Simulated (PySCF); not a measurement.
## Excited-state calculation of C$_{41}$H$_{44}$O

System: C$_{41}$H$_{44}$O.
Method: TDA wB97X-D/6-31G*, vertical, gas phase, core orbitals frozen in the response, virtual orbitals cut by energy (PySCF 2.14.0).

The geometry comes from this level: GFN2-xTB.

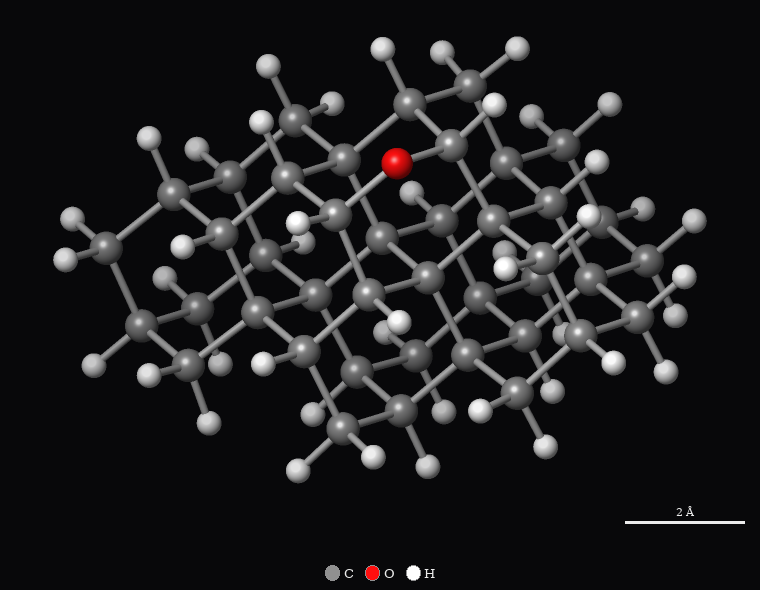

Fig. 1: The structure as given in the input (ball-and-stick view, seen at a tilt).

### The input
```
{"job": {"kind": "uv", "basis": "6-31G*", "grid": 1, "kgrid": 0, "vcut": 1.5, "nstates": 6, "ntriplets": 2, "tda": true, "delta": ["ip_vertical"], "pop": true, "xc": "wB97X-D"}, "charge": 0, "multiplicity": 1}
C     -2.261770    -2.373428     0.959021
C     -0.483598    -4.100666     0.987082
C     -0.511414    -2.322596    -0.785250
C     -0.488481    -2.325781     2.727533
C     -1.368618    -3.221793     1.859707
C     -0.510224     3.030890     0.933408
C     -2.267139     3.131679    -0.804922
C     -0.501030     4.880553    -0.770788
C     -1.388106     4.027826    -1.670554
C     -1.409300     2.170234     0.031862
C     -0.514809     3.159546    -2.571295
C     -2.288171     1.279469     0.915424
C     -0.532831    -0.516086     0.942323
C     -2.294261    -0.534007    -0.794175
C     -0.526114     1.269770    -0.859595
C     -1.401216     0.321578    -1.706001
C     -1.415152    -1.434668     0.084898
C     -3.174689     0.372756     0.063910
C     -0.547887    -0.600803    -2.572778
C     -0.464699     1.233904     2.688579
C     -1.400131     0.408732     1.805475
C      1.241965    -2.287377     0.965289
C      1.272656    -4.082333    -0.786890
C      3.020216    -2.315773    -0.797990
C      2.149184    -3.208727    -1.676675
C      0.377832    -3.207812     0.095778
C      1.256876    -2.345560    -2.563426
C      1.234381     3.075011    -0.812328
C      2.127316     2.199112     0.055473
C      0.338949     2.220465    -1.717541
C      0.359531     3.953372     0.079405
C      1.265185     1.264433     0.909487
C      3.006921    -0.561907     0.995976
C      1.239802    -0.562410    -0.815387
C      2.138053    -1.425560     0.080553
C      0.362195    -1.458292    -1.694520
C      0.364939     0.369958     0.035861
C      0.377139     2.141652     1.798511
C      1.188595    -0.443555     2.709171
C      2.126999     0.375109     1.813589
C      0.351170    -1.397430     1.842267
O      0.355191     0.398081     3.488214
H     -2.847533    -3.026396     0.305674
H     -2.965574    -1.822375     1.579391
H     -1.099773    -4.758318     0.368101
H      0.157962    -4.729925     1.608968
H     -1.146245    -2.965008    -1.409638
H     -1.090483    -1.748162     3.428521
H      0.188879    -2.945858     3.321823
H     -1.994113    -3.851312     2.503658
H     -1.149062     3.638853     1.587432
H     -2.958249     2.590010    -1.448479
H     -2.863959     3.747592    -0.126353
H     -1.116510     5.514604    -0.128254
H      0.136678     5.529798    -1.375880
H     -2.021501     4.676106    -2.287136
H     -1.133346     2.591709    -3.267807
H      0.145715     3.796895    -3.165607
H     -2.918052     1.915076     1.551082
H     -2.935674    -1.163535    -1.424705
H     -2.052180     0.902298    -2.365080
H     -3.826674    -0.218824     0.707135
H     -3.828193     0.966097    -0.576573
H     -1.205518    -1.254487    -3.153919
H      0.044376    -0.024143    -3.285554
H     -1.039632     1.827344     3.410487
H     -2.043883    -0.178962     2.463232
H      1.872437    -2.904027     1.618743
H      1.898472    -4.718225    -0.155581
H      0.648885    -4.733910    -1.404506
H      3.661984    -2.932999    -0.164437
H      3.666014    -1.692790    -1.422288
H      2.787486    -3.842817    -2.303461
H      0.636917    -2.983046    -3.198979
H      1.872079    -1.719524    -3.215478
H      1.863899     3.714908    -1.444309
H      2.726850     2.829976     0.718160
H      2.819196     1.644121    -0.575705
H      0.981379     1.643456    -2.387198
H      0.999976     4.554099     0.736225
H      3.731884     0.007350     0.412971
H      3.571104    -1.210532     1.672234
H      1.885260     0.024415    -1.473395
H      1.014107     2.766434     2.437262
H      1.770537    -1.008906     3.447753
H      2.751558     1.012464     2.451684
```

The first line tells a small driver script what to run in PySCF; the rest is the geometry in Å.

Launch command:
```bash
OMP_NUM_THREADS=8 python <driver script> task.json out
```

### Output
```
start: PBE on a coarse grid of 64526 points
cycle   1  E = -1661.9812952251  dE =  7.182e+00  |g| = 1.345e+00  |ddm| = 9.369e+00
cycle   2  E = -1660.9405127410  dE =  1.041e+00  |g| = 2.477e+00  |ddm| = 5.776e+00
cycle   3  E = -1662.4193110872  dE = -1.479e+00  |g| = 5.201e-01  |ddm| = 4.552e+00
cycle   4  E = -1662.4726603315  dE = -5.335e-02  |g| = 1.602e-01  |ddm| = 9.374e-01
cycle   5  E = -1662.4777670339  dE = -5.107e-03  |g| = 5.393e-02  |ddm| = 2.507e-01
cycle   6  E = -1662.4782959851  dE = -5.290e-04  |g| = 2.015e-02  |ddm| = 8.820e-02
cycle   7  E = -1662.4783852497  dE = -8.926e-05  |g| = 3.512e-03  |ddm| = 2.691e-02
final grid: 272417 points
cycle   8  E = -1663.7130671178  dE = -2.568e-02  |g| = 7.158e-02  |ddm| = 1.056e+00
cycle   9  E = -1663.7136690126  dE = -6.019e-04  |g| = 7.433e-02  |ddm| = 2.539e-01
cycle  10  E = -1663.7147735740  dE = -1.105e-03  |g| = 1.366e-02  |ddm| = 9.918e-02
cycle  11  E = -1663.7148152600  dE = -4.169e-05  |g| = 7.238e-03  |ddm| = 3.415e-02
cycle  12  E = -1663.7148290795  dE = -1.382e-05  |g| = 1.370e-03  |ddm| = 1.097e-02
cycle  13  E = -1663.7148300637  dE = -9.842e-07  |g| = 3.984e-04  |ddm| = 2.342e-03
cycle  14  E = -1663.7148292815  dE =  7.822e-07  |g| = 8.157e-05  |ddm| = 8.825e-04
converged SCF energy = -1663.7148292815
Vertical ionisation energy (delta-SCF) = 7.6805 eV   <S^2> = 0.753

Static polarisability (au): isotropic 340.511, principal 316.047 321.317 384.169

Singlet excitations
state   eV       nm        f      main configurations
  1   8.1373    152.4   0.00399   H->L 0.57, H->L+1 0.15
  2   8.3444    148.6   0.01053   H-1->L 0.59, H->L+1 0.15
  3   8.4487    146.7   0.00467   H-2->L 0.48, H-1->L 0.17, H->L+1 0.09
  4   8.5162    145.6   0.01190   H-2->L 0.28, H->L+1 0.25
  5   8.6796    142.8   0.02156   H-1->L+1 0.63, H-1->L+2 0.09
  6   8.7463    141.8   0.00644   H-3->L 0.33, H->L+2 0.15, H->L+3 0.09

Triplet excitations (Tamm-Dancoff, eV): 8.0029 8.1612
```

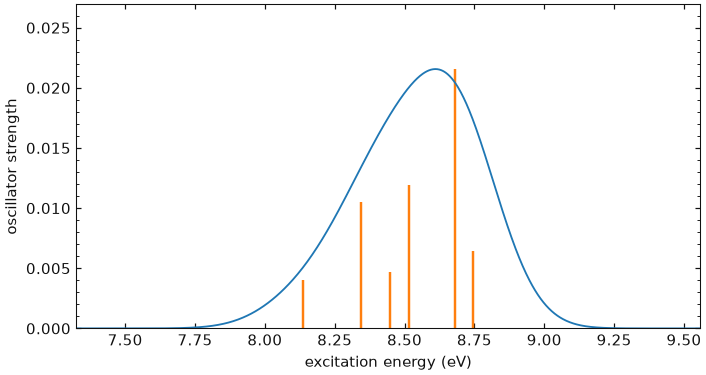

Fig. 2: Computed excitations as sticks (degenerate states added up, dark ones marked on the axis), with a Gaussian envelope of 0.35 eV full width at half maximum, scaled to the tallest. Of the 6 states the lowest lies at 8.14 eV (f = 0.004); the strongest line is at 8.68 eV, or 143 nm (f = 0.022).

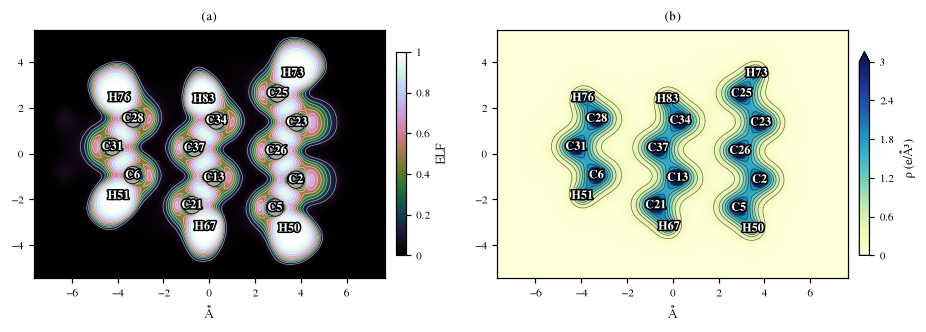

Fig. 3: (a) ELF; (b) total electron density on the plane of atoms C6, C31 and C28. Grey discs, where drawn, cover atomic cores. Atoms in the plane: C and H.

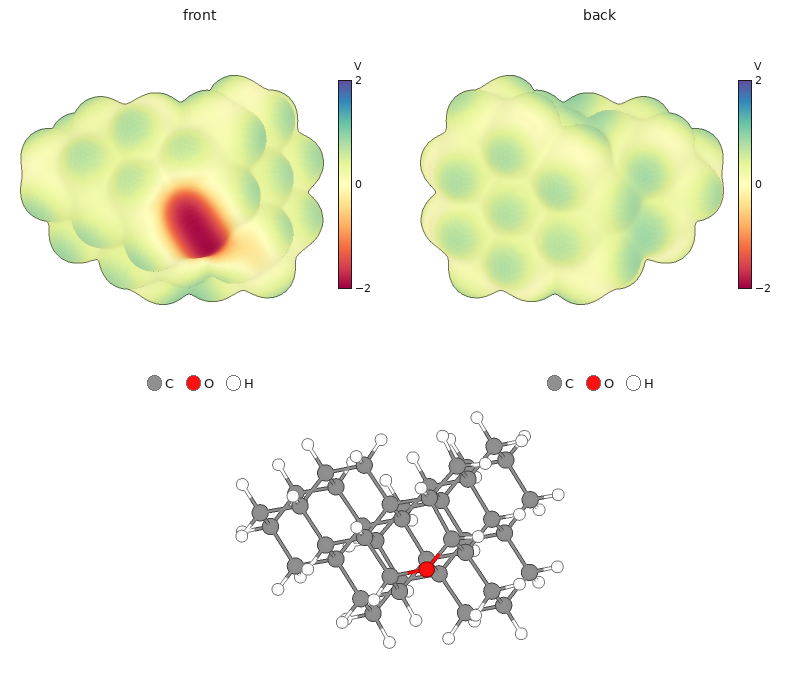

Fig. 4: The electrostatic potential painted on the density surface at 0.004 e/bohr³, seen face on and from behind; the colour scale runs from red (negative) to blue (positive). The bare structure is drawn below in the same view. Its dipole moment is 1.59 D.

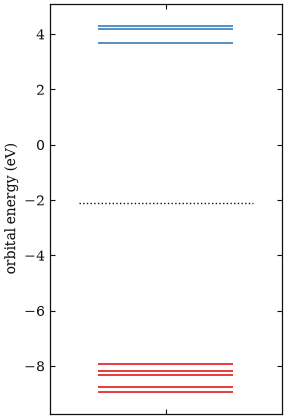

Fig. 5: Orbital energies near the frontier; the dotted line parts filled from empty levels, and levels within 0.02 eV of each other stand side by side. Highest filled −7.92 eV, lowest empty 3.68 eV, 11.60 eV apart.

### Results in brief

```tsv
quantity	value
outcome	converged
total energy	−1663.714829 hartree
HOMO	−7.92 eV
LUMO	3.68 eV
dipole moment	1.59 D
mean polarisability	340.51 a.u.
vertical ionisation energy	7.68 eV
lowest singlet excitation	8.14 eV
hardware	8 CPU threads, shared host
wall time	7.7 min (CPU time 54 min)
peak memory	6.3 GiB
```

Hardware: 8 threads of Arm Neoverse N1. The machine was shared with other jobs.
